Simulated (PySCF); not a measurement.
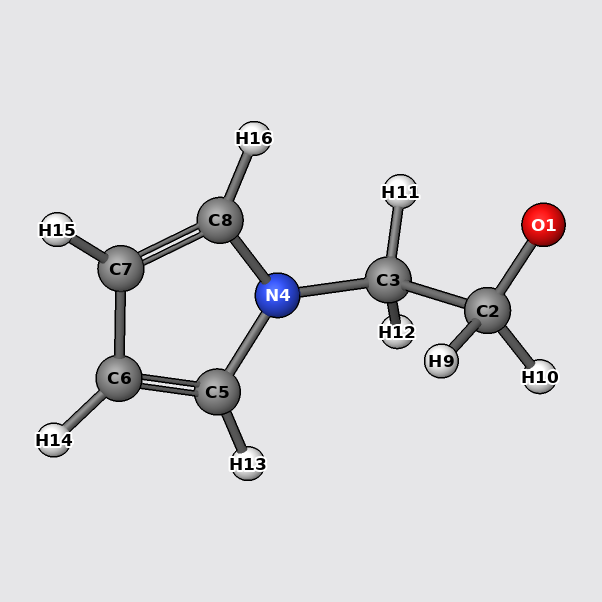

The questions are on isotropic NMR shieldings of the H atoms. Charge −1, singlet. Geometry: an image of a reaction path computed with GFN2-xTB, not a minimum. Level of theory: GIAO PBE0/pcSseg-1 NMR shielding, non-relativistic, gas phase (PySCF 2.14.0).

List the isotropic NMR shieldings of the H atoms.

```tsv
atom	σ (ppm)
H9	25.62
H10	24.42
H11	28.99
H12	27.34
H13	25.49
H14	25.95
H15	25.98
H16	24.86
```

Timing: the PBE0/pcSseg-1 NMR shielding run behind this (16 atoms in its input) took 20 s of wall time on one thread of Intel Xeon Platinum 8488C, with a peak memory of 0.81 GiB. The host was shared with other jobs.
